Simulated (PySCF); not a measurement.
| atom | x (Å) | y (Å) | z (Å) |
| --- | --- | --- | --- |
| B | 2.7981 | 0.4384 | -0.0396 |
| C | 1.5092 | -0.2217 | -0.5478 |
| C | 0.2407 | 0.6049 | -0.8513 |
| C | -0.7563 | -0.0279 | 0.1343 |
| C | -1.7056 | 0.8693 | 0.9371 |
| O | -2.8456 | 0.1341 | 0.4925 |
| C | -2.0536 | -0.6529 | -0.3960 |
| Si | 0.6150 | -1.0833 | 0.9466 |
| H | 3.7799 | -0.1961 | 0.0339 |
| H | 2.7997 | 1.5501 | 0.3281 |
| H | 1.6712 | -0.9846 | -1.3098 |
| H | 0.3911 | 1.6612 | -0.6283 |
| H | -0.0802 | 0.5199 | -1.8903 |
| H | -1.6046 | 0.8475 | 2.0261 |
| H | -1.7430 | 1.9108 | 0.5965 |
| H | -2.1940 | -1.7243 | -0.2254 |
| H | -2.2769 | -0.4207 | -1.4443 |
| H | 0.4723 | -2.5378 | 0.8643 |
| H | 0.9729 | -0.6775 | 2.3058 |

Geometry: GFN2-xTB.

The calculation used PBE0/pcSseg-1, SCF density, gas phase, non-relativistic (PySCF).

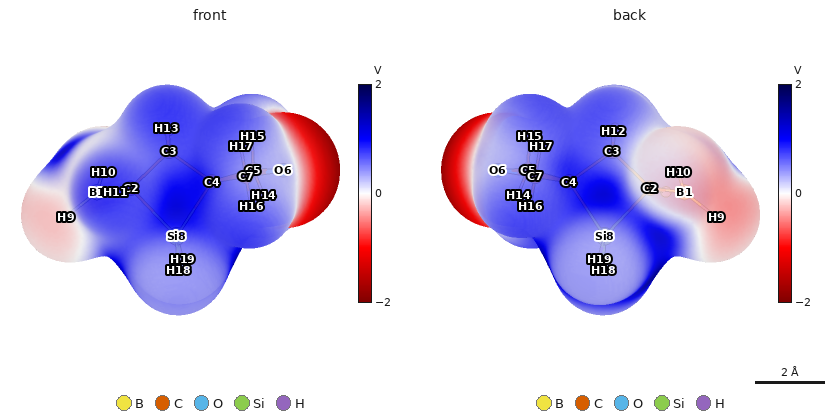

C5H11BOSi. The molecular electrostatic potential painted on the density surface at 0.002 e/bohr³, seen from the front and from behind; red is negative and blue positive.

Where is the surface potential most negative and most positive?

The most negative region (about −1.7 V) lies over O6, the most positive (about +1.5 V) over Si8. O6 is a likely acceptor of a hydrogen bond.

Timing: the PBE0/pcSseg-1 NMR shielding run behind this (19 atoms in its input) needed 58 s on one thread of Intel Xeon Platinum 8259CL, with a peak memory of 0.88 GiB. The host was shared with other jobs, which can slow a run.
